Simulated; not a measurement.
Geometry relaxation of SiH5O2F (part 1 of 2)

System: SiH5O2F.
Method: RKS CAM-B3LYP-D4/cc-pVDZ.

The run did not end well. The input holds or restrains some coordinates. It belongs to a series of runs on one base structure; here: pulled along the bonds that form and break, towards end B.

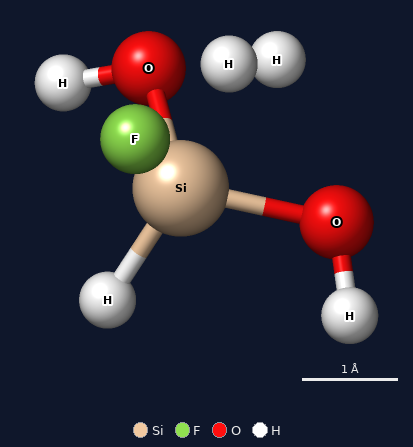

Figure 1. The structure as given in the input (ball-and-stick view, seen at a tilt). Bond lengths as drawn: H–O 1.01 Å, H–Si 1.46 Å and O–Si 1.68 Å.

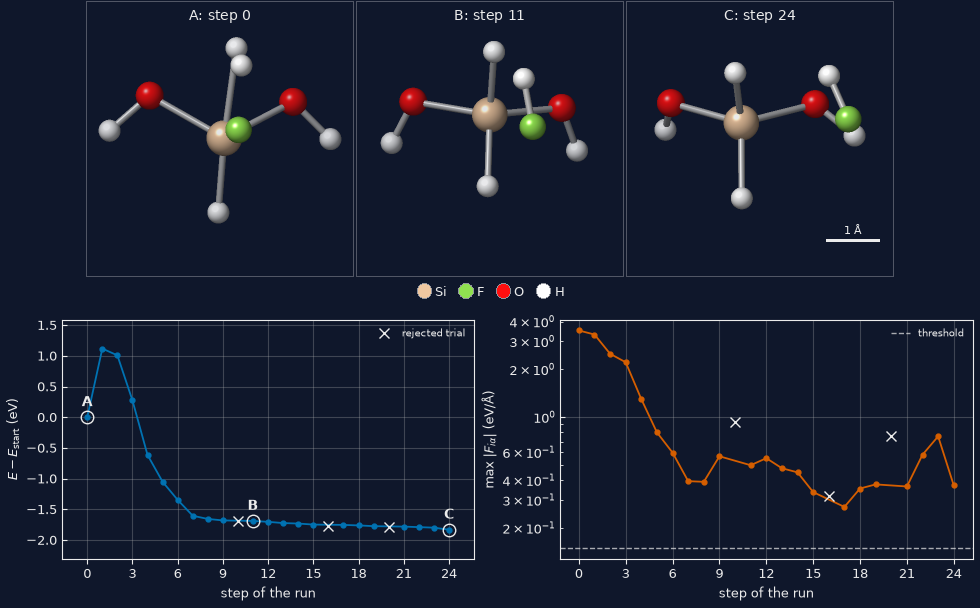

Figure 2. Frames of the restrained relaxation (ball-and-stick view, seen at a tilt) above the curves, on which the letters mark them (the first geometry is step 0 here and step 1 in the log).

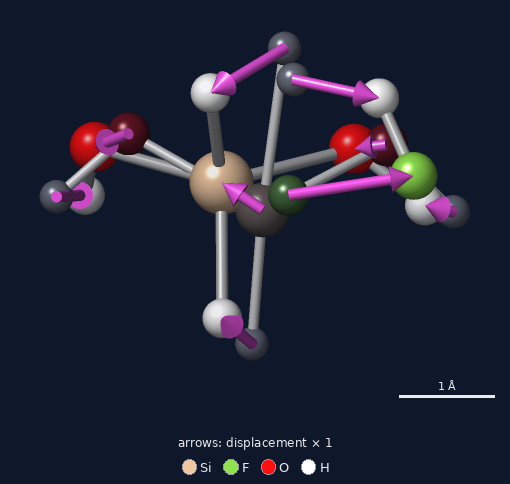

Figure 3. Start (faint) and end (solid) with the displacements as pink arrows, at true length (ball-and-stick view, seen at a tilt). The two geometries are laid on each other by the best rigid fit. The relaxation stopped without meeting its thresholds, so the last structure isn't shown to be converged. The largest move after the best rigid fit is that of F2, 1.33 Å. By element the largest moves are F 1.33 Å, H 1.33 Å, O 0.66 Å, Si 0.52 Å. Among the contacts that change: F2–H9 1.348 → 0.926 Å, Si1–H8 1.760 → 1.471 Å, O3–H4 1.010 → 0.968 Å, Si1–H7 1.459 → 1.490 Å. New bonds form: F2–H9 (1.35 → 0.93 Å). Among the angles that change: H7–Si1–H8 176.5° → 113.5°, O3–Si1–H8 67.1° → 108.6°, O5–Si1–H8 72.9° → 102.6°. After 24 geometry steps the energy has fallen by 1.832 eV. Largest force component: 3.5 eV/Å at the start, 0.37 eV/Å at the end. The line search rejected the trial steps at points 10, 16, 20 (counted from 0) and went back. (Atoms are counted from 1 in the order of the input.)

These pictures come from the run below.

## The input
```yaml
crystal:
  periodic: [false, false, false]
  atoms:
    - { symbol: Si, position_ang: [0.0, 0.0, 0.0] }
    - { symbol: F, position_ang: [0.0, 0.0, 1.94] }
    - { symbol: O, position_ang: [1.5842, 0.0, -0.5594] }
    - { symbol: H, position_ang: [1.9006, -0.9521, -0.6761] }
    - { symbol: O, position_ang: [-0.7913, 1.3709, -0.5594] }
    - { symbol: H, position_ang: [-1.7491, 1.1401, -0.7818] }
    - { symbol: H, position_ang: [-0.6877, -1.1914, -0.4862] }
    - { symbol: H, position_ang: [0.923, 1.392, 0.555] }
    - { symbol: H, position_ang: [0.6994, 1.0547, 1.4751] }
basis:
  gaussian: { orbitals: cc-pVDZ }
hamiltonian:
  xc: cam_b3lyp
  dispersion: d4
relax:
  f_tol: 0.15
  max_steps: 25
  restrain:
    - { distance: [0, 7], at: 1.46, k: 30.0 }
    - { distance: [8, 1], at: 0.92, k: 30.0 }
    - { distance: [0, 1], at: 2.79, k: 30.0 }
    - { distance: [8, 7], at: 1.86, k: 30.0 }
```

Launched with:
```bash
dft run input.yaml --threads 2 --pin off --max-ram 3072MiB --backend cpu --events-out ev --progress --plain --runs-dir out
```

## What the program printed
```
The last accepted step is kept in [file] (removed where the run ends without a failure and the disk answers)
Engine: dft, aarch64-unknown-linux-gnu
Functional definition: CAM-B3LYP
  parameter alpha = 0.19
  parameter beta = 0.46
  parameter omega = 0.33/bohr
  parameter ac = 0.81
  exchange = (1 - alpha - beta)*b88_x + beta*b88_x_sr(omega) + alpha*exact_x + beta*exact_x_lr(omega)
  correlation = (1 - ac)*vwn5_c + ac*lyp_c
890 factors; integrals over basis functions are off by at most 3.7e-4 eV
270 factors; integrals over basis functions are off by at most 1.2e-6 eV
mean field evaluation 1: about -14760.5990 eV, gradient 6.7e1 eV
mean field evaluation 2: about -14753.6513 eV, gradient 9.3e1 eV
mean field evaluation 4: about -14768.2496 eV, gradient 2.3e0 eV
mean field evaluation 8: about -14768.2756 eV, gradient 8.9e-2 eV
mean field evaluation 16: about -14768.2756 eV, gradient 7.3e-5 eV
mean field -14768.27564165 eV, -542.7241195339 hartree, gradient 7.3e-5 eV, S^2 0.000000; 0 other end points of the search recorded, 0 dependent functions left out
the calculation of the forces begins
reference -14768.27574867 eV, -542.7241234667 hartree; 22, 22 occupied and 63, 63 virtual orbitals, 890 factors
relax step   1: F+E_penalty+E_count = -14768.39335260 eV  Δ(F+E_penalty+E_count) = +0.000e0 eV  max|allowed force component| = 3.514e0 eV/Å  E_restraint = 25.89927051 eV  max|allowed force component, restraints' pulls added| = 2.485e1 eV/Å  Δτ_max = 0.0000 Å  (25 SCF iters, accepted)
  distance Si 0 - H 7 = 1.7600 Å
  distance H 8 - F 1 = 1.3482 Å
  distance Si 0 - F 1 = 1.9400 Å
  distance H 8 - H 7 = 1.0052 Å
these checks for a lower state are left out or cut short: starts, cluster_reference, orbital_swaps, neighbouring_geometries, increment
891 factors; integrals over basis functions are off by at most 4.2e-4 eV
270 factors; integrals over basis functions are off by at most 1.2e-6 eV
mean field -14767.16449399 eV, -542.6832856104 hartree, gradient 7.9e-5 eV, S^2 0.000000; 0 other end points of the search recorded, 0 dependent functions left out
[... from here on the field's lines of each further geometry are left out, up to the last ...]
relax step   2: F+E_penalty+E_count = -14767.27599196 eV  Δ(F+E_penalty+E_count) = +1.117e0 eV  max|allowed force component| = 3.315e0 eV/Å  E_restraint = 11.83537812 eV  max|allowed force component, restraints' pulls added| = 1.612e1 eV/Å  Δτ_max = 0.1949 Å  (32 SCF iters, accepted)
relax step   3: F+E_penalty+E_count = -14767.38572417 eV  Δ(F+E_penalty+E_count) = -1.097e-1 eV  max|allowed force component| = 2.507e0 eV/Å  E_restraint = 3.30871087 eV  max|allowed force component, restraints' pulls added| = 8.846e0 eV/Å  Δτ_max = 0.1948 Å  (32 SCF iters, accepted)
relax step   4: F+E_penalty+E_count = -14768.11980128 eV  Δ(F+E_penalty+E_count) = -7.341e-1 eV  max|allowed force component| = 2.216e0 eV/Å  E_restraint = 0.17398998 eV  max|allowed force component, restraints' pulls added| = 4.124e0 eV/Å  Δτ_max = 0.1946 Å  (31 SCF iters, accepted)
relax step   5: F+E_penalty+E_count = -14769.00813554 eV  Δ(F+E_penalty+E_count) = -8.883e-1 eV  max|allowed force component| = 1.297e0 eV/Å  E_restraint = 0.01030814 eV  max|allowed force component, restraints' pulls added| = 8.386e-1 eV/Å  Δτ_max = 0.1949 Å  (29 SCF iters, accepted)
relax step   6: F+E_penalty+E_count = -14769.44519649 eV  Δ(F+E_penalty+E_count) = -4.371e-1 eV  max|allowed force component| = 8.008e-1 eV/Å  E_restraint = 0.01898920 eV  max|allowed force component, restraints' pulls added| = 1.557e0 eV/Å  Δτ_max = 0.1951 Å  (29 SCF iters, accepted)
relax step   7: F+E_penalty+E_count = -14769.73976829 eV  Δ(F+E_penalty+E_count) = -2.946e-1 eV  max|allowed force component| = 5.970e-1 eV/Å  E_restraint = 0.00986191 eV  max|allowed force component, restraints' pulls added| = 1.060e0 eV/Å  Δτ_max = 0.1991 Å  (28 SCF iters, accepted)
relax step   8: F+E_penalty+E_count = -14769.99783193 eV  Δ(F+E_penalty+E_count) = -2.581e-1 eV  max|allowed force component| = 3.947e-1 eV/Å  E_restraint = 0.00478961 eV  max|allowed force component, restraints' pulls added| = 5.182e-1 eV/Å  Δτ_max = 0.1997 Å  (27 SCF iters, accepted)
relax step   9: F+E_penalty+E_count = -14770.04967668 eV  Δ(F+E_penalty+E_count) = -5.184e-2 eV  max|allowed force component| = 3.911e-1 eV/Å  E_restraint = 0.00419922 eV  max|allowed force component, restraints' pulls added| = 2.828e-1 eV/Å  Δτ_max = 0.2000 Å  (29 SCF iters, accepted)
relax step  10: F+E_penalty+E_count = -14770.07362060 eV  Δ(F+E_penalty+E_count) = -2.394e-2 eV  max|allowed force component| = 5.665e-1 eV/Å  E_restraint = 0.00505802 eV  max|allowed force component, restraints' pulls added| = 1.363e-1 eV/Å  Δτ_max = 0.2000 Å  (29 SCF iters, accepted)
relax step  11: F+E_penalty+E_count = -14770.08445772 eV  Δ(F+E_penalty+E_count) = -1.084e-2 eV  max|allowed force component| = 9.378e-1 eV/Å  E_restraint = 0.02409154 eV  max|allowed force component, restraints' pulls added| = 1.789e0 eV/Å  Δτ_max = 0.1978 Å  (29 SCF iters, rejected (line search))
relax step  12: F+E_penalty+E_count = -14770.08223459 eV  Δ(F+E_penalty+E_count) = -8.614e-3 eV  max|allowed force component| = 4.975e-1 eV/Å  E_restraint = 0.00322723 eV  max|allowed force component, restraints' pulls added| = 2.437e-1 eV/Å  Δτ_max = 0.0954 Å  (26 SCF iters, accepted)
relax step  13: F+E_penalty+E_count = -14770.09687313 eV  Δ(F+E_penalty+E_count) = -1.464e-2 eV  max|allowed force component| = 5.510e-1 eV/Å  E_restraint = 0.00574036 eV  max|allowed force component, restraints' pulls added| = 3.912e-1 eV/Å  Δτ_max = 0.0980 Å  (25 SCF iters, accepted)
relax step  14: F+E_penalty+E_count = -14770.11690508 eV  Δ(F+E_penalty+E_count) = -2.003e-2 eV  max|allowed force component| = 4.763e-1 eV/Å  E_restraint = 0.00956254 eV  max|allowed force component, restraints' pulls added| = 6.222e-1 eV/Å  Δτ_max = 0.1467 Å  (26 SCF iters, accepted)
relax step  15: F+E_penalty+E_count = -14770.12474588 eV  Δ(F+E_penalty+E_count) = -7.841e-3 eV  max|allowed force component| = 4.485e-1 eV/Å  E_restraint = 0.00451442 eV  max|allowed force component, restraints' pulls added| = 3.832e-1 eV/Å  Δτ_max = 0.0570 Å  (25 SCF iters, accepted)
relax step  16: F+E_penalty+E_count = -14770.14142498 eV  Δ(F+E_penalty+E_count) = -1.668e-2 eV  max|allowed force component| = 3.369e-1 eV/Å  E_restraint = 0.00256621 eV  max|allowed force component, restraints' pulls added| = 7.183e-2 eV/Å  Δτ_max = 0.1301 Å  (26 SCF iters, accepted)
relax step  17: F+E_penalty+E_count = -14770.15829124 eV  Δ(F+E_penalty+E_count) = -1.687e-2 eV  max|allowed force component| = 3.165e-1 eV/Å  E_restraint = 0.04557218 eV  max|allowed force component, restraints' pulls added| = 1.000e0 eV/Å  Δτ_max = 0.1901 Å  (28 SCF iters, rejected (line search))
relax step  18: F+E_penalty+E_count = -14770.14697334 eV  Δ(F+E_penalty+E_count) = -5.548e-3 eV  max|allowed force component| = 2.717e-1 eV/Å  E_restraint = 0.00196456 eV  max|allowed force component, restraints' pulls added| = 2.186e-1 eV/Å  Δτ_max = 0.0871 Å  (25 SCF iters, accepted)
relax step  19: F+E_penalty+E_count = -14770.15497816 eV  Δ(F+E_penalty+E_count) = -8.005e-3 eV  max|allowed force component| = 3.548e-1 eV/Å  E_restraint = 0.00510622 eV  max|allowed force component, restraints' pulls added| = 3.548e-1 eV/Å  Δτ_max = 0.0950 Å  (25 SCF iters, accepted)
relax step  20: F+E_penalty+E_count = -14770.16716209 eV  Δ(F+E_penalty+E_count) = -1.218e-2 eV  max|allowed force component| = 3.767e-1 eV/Å  E_restraint = 0.00288835 eV  max|allowed force component, restraints' pulls added| = 1.214e-1 eV/Å  Δτ_max = 0.1499 Å  (29 SCF iters, accepted)
relax step  21: F+E_penalty+E_count = -14770.18108544 eV  Δ(F+E_penalty+E_count) = -1.392e-2 eV  max|allowed force component| = 7.560e-1 eV/Å  E_restraint = 0.03770127 eV  max|allowed force component, restraints' pulls added| = 9.908e-1 eV/Å  Δτ_max = 0.1951 Å  (29 SCF iters, rejected (line search))
relax step  22: F+E_penalty+E_count = -14770.17457219 eV  Δ(F+E_penalty+E_count) = -7.410e-3 eV  max|allowed force component| = 3.654e-1 eV/Å  E_restraint = 0.00265231 eV  max|allowed force component, restraints' pulls added| = 2.651e-1 eV/Å  Δτ_max = 0.0960 Å  (27 SCF iters, accepted)
relax step  23: F+E_penalty+E_count = -14770.18292721 eV  Δ(F+E_penalty+E_count) = -8.355e-3 eV  max|allowed force component| = 5.793e-1 eV/Å  E_restraint = 0.00430271 eV  max|allowed force component, restraints' pulls added| = 5.793e-1 eV/Å  Δτ_max = 0.0995 Å  (25 SCF iters, accepted)
the calculation of the forces begins
reference -14770.08469140 eV, -542.7906008861 hartree; 22, 22 occupied and 63, 63 virtual orbitals, 890 factors
relax step  24: F+E_penalty+E_count = -14770.19169408 eV  Δ(F+E_penalty+E_count) = -8.767e-3 eV  max|allowed force component| = 7.563e-1 eV/Å  E_restraint = 0.00708275 eV  max|allowed force component, restraints' pulls added| = 7.563e-1 eV/Å  Δτ_max = 0.1011 Å  (25 SCF iters, accepted)
  distance Si 0 - H 7 = 1.4714 Å
  distance H 8 - F 1 = 0.9328 Å
  distance Si 0 - F 1 = 2.7985 Å
  distance H 8 - H 7 = 1.8702 Å
these checks for a lower state are left out or cut short: starts, cluster_reference, orbital_swaps, neighbouring_geometries, increment
890 factors; integrals over basis functions are off by at most 7.2e-4 eV
270 factors; integrals over basis functions are off by at most 1.2e-6 eV
mean field evaluation 160: about -14770.1180 eV, gradient 1.7e-5 eV
mean field -14770.11801979 eV, -542.7918256816 hartree, gradient 1.7e-5 eV, S^2 0.000000; 0 other end points of the search recorded, 0 dependent functions left out
the calculation of the forces begins
reference -14770.11812265 eV, -542.7918294619 hartree; 22, 22 occupied and 63, 63 virtual orbitals, 890 factors
```

Run time: the CAM-B3LYP-D4/cc-pVDZ relaxation behind this (9 atoms in its input) lasted 53 s of wall time on 2 threads of Arm Neoverse V1, with a peak memory of 0.19 GiB. The host was shared, and the program was a development build.
